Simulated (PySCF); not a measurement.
**C5H10BNO: runs on many settings**

Aim: see how C5H10BNO (`[BH3-][O+]1CC[C@@H](C#N)C1`) answers to the choice of functional, basis, grid and SCF options.

The runs use PySCF 2.14.0, with density-fitted response routines of our own; the level of theory stands in each step. All values are computed, except where a source is named. Atoms count from 0, in the outputs and in this text.

## 1. The molecule as given

18 atoms, charge 0, multiplicity 1; geometry from: GFN2-xTB.

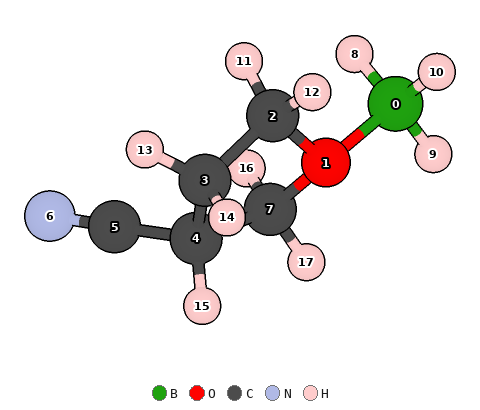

As it starts; boron green, oxygen red, carbon dark grey, nitrogen light blue, hydrogen pink, atoms numbered.

## 2. Shielding tensors: BP86/pcSseg-1 in cyclohexane

Job settings and geometry (Å):

```
{"job": {"kind": "nmr", "xc": "BP86", "basis": "pcSseg-1", "solvent": "cyclohexane", "pop": true}, "charge": 0, "multiplicity": 1}
B      2.243835    -0.898647    -0.018781
O      0.915117    -0.007607     0.359344
C      0.512469     0.898347    -0.655584
C     -0.849535     1.402795    -0.181750
C     -1.420365     0.187099     0.587504
C     -2.535611    -0.403577    -0.113280
N     -3.409412    -0.862139    -0.688293
C     -0.225501    -0.790366     0.661128
H      1.953937    -1.522915    -0.993460
H      2.417490    -1.565705     0.945200
H      3.082942    -0.082389    -0.201641
H      0.434135     0.375613    -1.617180
H      1.271899     1.675599    -0.730949
H     -1.486934     1.698994    -1.013389
H     -0.735598     2.252843     0.490220
H     -1.761244     0.475283     1.586099
H     -0.335067    -1.597352    -0.075548
H     -0.081317    -1.229559     1.648705
```

Level: GIAO BP86/pcSseg-1 NMR shielding, non-relativistic, IEF-PCM cyclohexane.

Launch:

```
$ OMP_NUM_THREADS=1 python probes_run.py task.json out
```

One launch serves the whole session: the jobs run in the order shown.

The log of the run:

```text
coarse grid: 14864 points
cycle   1  E = -351.1054776629  dE =  8.337e-01  |g| = 6.078e-01  |ddm| = 3.796e+00
cycle   2  E = -350.8539042243  dE =  2.516e-01  |g| = 1.226e+00  |ddm| = 1.764e+00
cycle   3  E = -351.1664487127  dE = -3.125e-01  |g| = 3.858e-01  |ddm| = 1.228e+00
cycle   4  E = -351.1999595226  dE = -3.351e-02  |g| = 8.167e-02  |ddm| = 2.954e-01
cycle   5  E = -351.2011110669  dE = -1.152e-03  |g| = 3.756e-02  |ddm| = 8.273e-02
cycle   6  E = -351.2013638560  dE = -2.528e-04  |g| = 7.784e-03  |ddm| = 2.647e-02
cycle   7  E = -351.2013757005  dE = -1.184e-05  |g| = 2.616e-03  |ddm| = 7.370e-03
cycle   8  E = -351.2013773425  dE = -1.642e-06  |g| = 4.194e-04  |ddm| = 2.437e-03
final grid: 143168 points
cycle   9  E = -351.2819969177  dE = -6.873e-05  |g| = 1.297e-02  |ddm| = 3.834e-02
cycle  10  E = -351.2819199080  dE =  7.701e-05  |g| = 2.487e-02  |ddm| = 2.067e-02
cycle  11  E = -351.2820261093  dE = -1.062e-04  |g| = 2.323e-03  |ddm| = 1.435e-02
cycle  12  E = -351.2820275992  dE = -1.490e-06  |g| = 4.620e-04  |ddm| = 2.479e-03
cycle  13  E = -351.2820276138  dE = -1.461e-08  |g| = 4.095e-04  |ddm| = 6.228e-04
cycle  14  E = -351.2820276484  dE = -3.455e-08  |g| = 9.378e-05  |ddm| = 3.011e-04
cycle  15  E = -351.2820276503  dE = -1.922e-09  |g| = 1.579e-05  |ddm| = 7.325e-05
cycle  16  E = -351.2820276504  dE = -6.116e-11  |g| = 3.383e-06  |ddm| = 1.768e-05
converged SCF energy = -351.2820276504

GIAO shielding tensors (ppm)
atom      isotropic    diamagn.    paramagn.     s11        s22        s33       span
  0 B       98.835     189.645     -90.810     68.289     75.858    152.357     84.068
  1 O      259.219     399.512    -140.293    170.796    282.752    324.108    153.312
  2 C      100.179     249.170    -148.991     52.008     85.109    163.420    111.412
  3 C      145.462     250.057    -104.595    114.706    154.946    166.733     52.026
  4 C      153.199     253.348    -100.149    126.911    163.870    168.817     41.906
  5 C       59.361     259.868    -200.507    -60.396    -53.567    292.047    352.443
  6 N      -23.747     341.533    -365.280   -182.888   -175.380    287.028    469.916
  7 C       97.607     248.001    -150.395     51.253     84.810    156.758    105.505
  8 H       28.888      31.170      -2.282     25.053     26.723     34.888      9.836
  9 H       28.629      30.631      -2.002     25.085     26.152     34.649      9.564
 10 H       28.604      30.622      -2.018     25.125     26.116     34.572      9.448
 11 H       27.778      31.354      -3.577     23.228     28.181     31.924      8.697
 12 H       27.159      29.927      -2.768     22.747     26.490     32.241      9.494
 13 H       29.323      29.713      -0.390     25.305     27.665     35.000      9.695
 14 H       29.054      29.834      -0.779     24.318     27.206     35.639     11.320
 15 H       28.362      28.670      -0.307     24.505     26.032     34.549     10.044
 16 H       27.808      31.469      -3.661     22.948     29.286     31.191      8.243
 17 H       26.969      30.131      -3.162     22.616     26.888     31.403      8.787
```

Run time: 96 s. Hardware: 1 thread, shared host.

The references, computed at this level on geometries of the same kind, shield at (ppm): ¹H TMS 31.70, ¹³C TMS 182.7. Their shielding less the atom's gives the shift. The references are single molecules in the same continuum. Atoms listed in one row are averaged.

| atoms | environment | σ (ppm) | δ (ppm) |
| --- | --- | --- | --- |
| C5 | nitrile carbon | 59.4 | 123.3 |
| C7 | sp3 CH2 bonded to O | 97.6 | 85.1 |
| C2 | sp3 CH2 bonded to O | 100.2 | 82.5 |
| C3 | sp3 CH2 in a ring | 145.5 | 37.2 |
| C4 | sp3 CH α to a nitrile | 153.2 | 29.5 |
| H17 | hydrogen on an sp3 CH2 bonded to O | 26.97 | 4.73 |
| H12 | hydrogen on an sp3 CH2 bonded to O | 27.16 | 4.54 |
| H11 | hydrogen on an sp3 CH2 bonded to O | 27.78 | 3.92 |
| H16 | hydrogen on an sp3 CH2 bonded to O | 27.81 | 3.89 |
| H15 | hydrogen on an sp3 CH α to a nitrile | 28.36 | 3.34 |
| H8, H9, H10 | hydrogen on a boron bonded to O | 28.71 | 2.99 |
| H14 | hydrogen on an sp3 CH2 in a ring | 29.05 | 2.64 |
| H13 | hydrogen on an sp3 CH2 in a ring | 29.32 | 2.37 |
| B0 | boron bonded to O, 3 H | 98.8 | – |
| O1 | donor oxygen of a Lewis adduct | 259.2 | – |
| N6 | nitrile nitrogen | -23.7 | – |

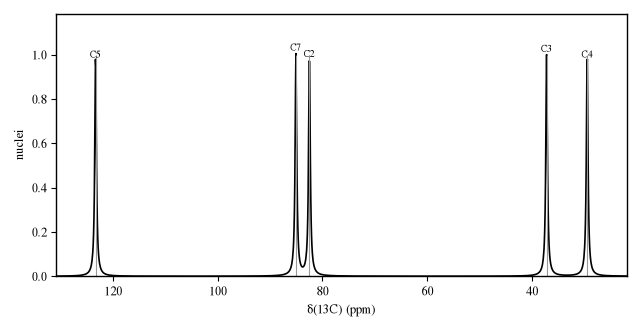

¹³C lines at the computed shifts, without couplings. Lines are broadened to a width of 0.38 ppm (Lorentzian).

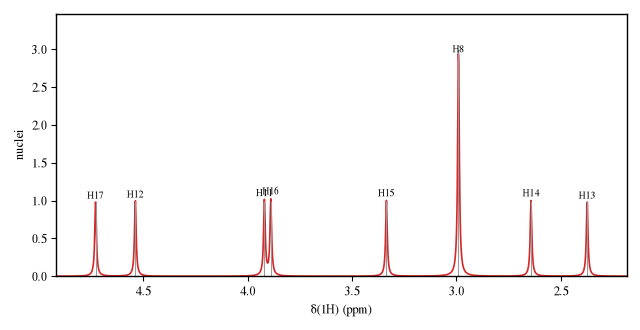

¹H lines at the computed shifts, without couplings. Lines are broadened to a width of 0.01 ppm (Lorentzian).

The run also stored atomic charges by several schemes (e):

| atoms | Mulliken | IAO | Hirshfeld | ESP fit |
| --- | --- | --- | --- | --- |
| B0 | 0.00 | -0.33 | -0.07 | -0.10 |
| O1 | -0.49 | -0.15 | 0.03 | -0.05 |
| C2 | 0.06 | -0.07 | 0.04 | 0.07 |
| C3 | -0.12 | -0.26 | -0.04 | -0.19 |
| C4 | -0.35 | -0.16 | 0.01 | 0.05 |
| C5 | 0.11 | 0.14 | 0.09 | 0.29 |
| N6 | -0.23 | -0.26 | -0.23 | -0.46 |
| C7 | 0.17 | -0.06 | 0.05 | -0.04 |

Hirshfeld charges:

B0 -0.07; O1 0.03; C2 0.04; C3 -0.04; C4 0.01; C5 0.09; N6 -0.23; C7 0.05; H8 -0.10; H9 -0.10; H10 -0.10; H11 0.05; H12 0.07; H13 0.06; H14 0.06; H15 0.07; H16 0.05; H17 0.07

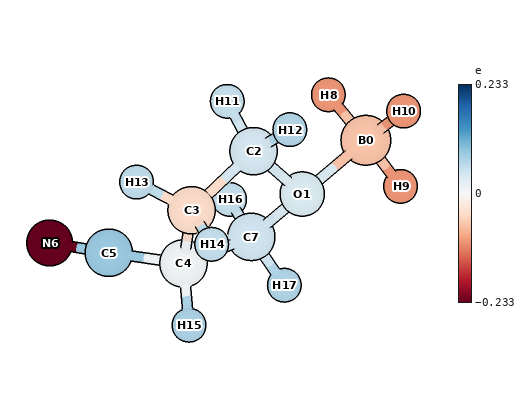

Hirshfeld charges, as colours on the atoms.

Mayer bond orders: B0–O1 0.47, O1–C2 0.83, C2–C3 1.06, C3–C4 0.99, C4–C5 0.98, C5–N6 3.08, C4–C7 0.99, C7–O1 0.84.

Ring of atoms O1, C2, C3, C4, C7: NICS(0) -8.3, NICS(1) -3.9, NICS(1)zz -4.8 ppm (means of both faces).

## 3. TDDFT and polarisability: PBE/MINI

Settings changed since step 2:

```diff
@@ -1,2 +1,2 @@
-{"job": {"kind": "nmr", "xc": "BP86", "basis": "pcSseg-1", "solvent": "cyclohexane", "pop": true}, "charge": 0, "multiplicity": 1}
+{"job": {"kind": "uv", "xc": "PBE", "basis": "MINI", "nstates": 6, "ntriplets": 2, "tda": false, "grid": 4}, "charge": 0, "multiplicity": 1}
 B      2.243835    -0.898647    -0.018781
```

With the program's defaults for keys left out, this is: TDDFT PBE/MINI, vertical, gas phase, core orbitals frozen in the response.

The log of the run:

```text
coarse grid: 14864 points
cycle   1  E = -348.0128862250  dE =  1.215e+00  |g| = 4.365e-01  |ddm| = 6.523e+00
cycle   2  E = -347.6786161129  dE =  3.343e-01  |g| = 1.141e+00  |ddm| = 2.021e+00
cycle   3  E = -348.0670257248  dE = -3.884e-01  |g| = 1.389e-01  |ddm| = 1.515e+00
cycle   4  E = -348.0721861260  dE = -5.160e-03  |g| = 3.372e-02  |ddm| = 2.067e-01
cycle   5  E = -348.0724696699  dE = -2.835e-04  |g| = 1.209e-02  |ddm| = 5.887e-02
cycle   6  E = -348.0725136692  dE = -4.400e-05  |g| = 2.288e-03  |ddm| = 2.070e-02
cycle   7  E = -348.0725153609  dE = -1.692e-06  |g| = 3.129e-04  |ddm| = 4.032e-03
final grid: 384360 points
cycle   8  E = -348.0804669119  dE = -6.246e-06  |g| = 8.395e-03  |ddm| = 3.099e-02
cycle   9  E = -348.0804444833  dE =  2.243e-05  |g| = 1.238e-02  |ddm| = 3.051e-02
cycle  10  E = -348.0804863643  dE = -4.188e-05  |g| = 2.553e-03  |ddm| = 1.826e-02
cycle  11  E = -348.0804880621  dE = -1.698e-06  |g| = 8.013e-04  |ddm| = 3.510e-03
cycle  12  E = -348.0804882391  dE = -1.769e-07  |g| = 1.313e-04  |ddm| = 1.132e-03
cycle  13  E = -348.0804882449  dE = -5.863e-09  |g| = 1.077e-05  |ddm| = 2.263e-04
cycle  14  E = -348.0804882450  dE = -4.661e-11  |g| = 2.635e-06  |ddm| = 2.520e-05
converged SCF energy = -348.0804882450

Static polarisability (au): isotropic 49.016, principal 41.711 45.447 59.890

Singlet excitations
state   eV       nm        f      main configurations
  1   5.8533    211.8   0.00100   H->L 1.00
  2   6.0656    204.4   0.00065   H->L+1 1.00
  3   6.1823    200.5   0.00792   H-1->L 1.00
  4   6.3902    194.0   0.00227   H-1->L+1 1.00
  5   7.5250    164.8   0.00049   H-3->L 0.93
  6   7.7278    160.4   0.00013   H-3->L+1 0.92

Triplet excitations (Tamm-Dancoff, eV): 5.8376 6.0594
```

Run time: 52 s. Hardware: 1 thread, shared host.

The orbitals next to the gap, with their largest atomic shares:

| orbital | eV | atoms |
| --- | --- | --- |
| HOMO−3 | -10.21 | O1 46 %, B0 10 %, H11 6 % |
| HOMO−2 | -10.16 | N6 88 % |
| HOMO−1 | -8.87 | B0 52 %, H10 23 %, H9 23 % |
| HOMO | -8.55 | B0 40 %, H8 28 %, O1 14 % |
| LUMO | -2.70 | N6 44 %, C5 38 %, C3 6 % |
| LUMO+1 | -2.48 | N6 46 %, C5 42 %, H15 6 % |
| LUMO+2 | -0.94 | O1 24 %, B0 23 %, C7 21 % |

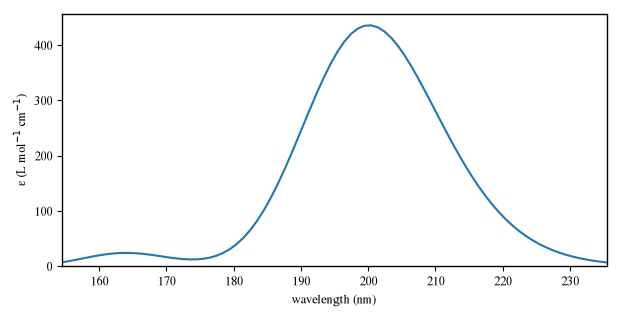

Absorption spectrum: each of the 6 states is a Gaussian band of 0.4 eV half-width at 1/e. Beyond the last state computed it falls off for lack of states.

Ground-state properties from the same run:

| property | computed |
| --- | --- |
| dipole moment (D) | 4.75 |
| polarisability (Å³) | 7.26 |
| HOMO–LUMO gap (eV) | 5.85 |
| −ε(HOMO) (eV) | 8.55 |

(Continued in part 2 of 2.)
